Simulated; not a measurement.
# Single-point calculation, with input and output: CClFGeN

System: CClFGeN, multiplicity 2, SMILES N#[C][Ge]([F])[Cl].
Method: B3LYP/def2-SVP, UKS.

The geometry was optimised with r2SCAN/def2-SVP.

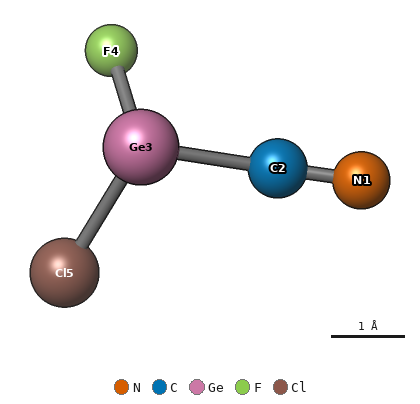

*The structure (ball-and-stick view, seen on its broad side; atoms are numbered from 1 in the order of the input). Sticks mark near contacts.*

Bond lengths as drawn: Cl–Ge 2.15 Å, C–Ge 1.93 Å, C–N 1.17 Å and F–Ge 1.73 Å.

## The input
```yaml
crystal:
  periodic: [false, false, false]
  atoms:
    - {symbol: N, position_ang: [1.175010, -1.335595, 1.568586]}
    - {symbol: C, position_ang: [0.649766, -0.754633, 0.704358]}
    - {symbol: Ge, position_ang: [-0.063453, 0.120821, -0.864088]}
    - {symbol: F, position_ang: [-1.733275, -0.346970, -0.916481]}
    - {symbol: Cl, position_ang: [0.021652, 2.242777, -0.533874]}
basis:
  gaussian: {orbitals: def2-SVP}
hamiltonian: {xc: {name: B3LYP}}
total_charge: 0
magnetization: {spin_polarized: true, initial_magnetization: 1}
```

Run on 1 thread of Arm Neoverse V1, 24 GiB of memory available, shared host.

Command:
```bash
dft run input.yaml --threads 1 --pin off --max-ram 3480MiB --events-out events.jsonl --progress --plain --runs-dir runs
```

## What the program printed
```
Functional definition: B3LYP
  name "B3LYP"
  parameter a0 = 0.2
  parameter ax = 0.72
  parameter ac = 0.81
  exchange = (1 - a0 - ax)*slater_x + ax*b88_x + a0*exact_x
  correlation = (1 - ac)*vwn_rpa_c + ac*lyp_c
886 factors; integrals over basis functions are off by at most 5.1e-4 eV
mean field evaluation 1: about -74264.9431 eV, gradient 3.8e1 eV
mean field evaluation 2: about -74223.2622 eV, gradient 9.3e1 eV
mean field evaluation 4: about -74271.1150 eV, gradient 5.1e0 eV
mean field evaluation 8: about -74271.3248 eV, gradient 8.5e-1 eV
mean field evaluation 16: about -74271.3287 eV, gradient 1.4e-3 eV
mean field -74271.32867707 eV, -2729.4209859677 hartree, gradient 6.0e-5 eV, S^2 0.752102; 0 other end points of the search recorded, 0 dependent functions left out
reference -74271.32888051 eV, -2729.4209934438 hartree; 36, 35 occupied and 56, 57 virtual orbitals, 886 factors
Total energy: -74271.32888051 eV, -2729.4209934438 hartree
```

## Key numbers

| quantity | value |
| --- | --- |
| outcome | converged |
| total energy | −2729.420993 hartree |
| basis functions | 92 |
| ⟨S²⟩ | 0.752 |
| SCF solution under orbital rotations | stable |
| wall time | 7.2 s |
| peak memory | 0.27 GiB |
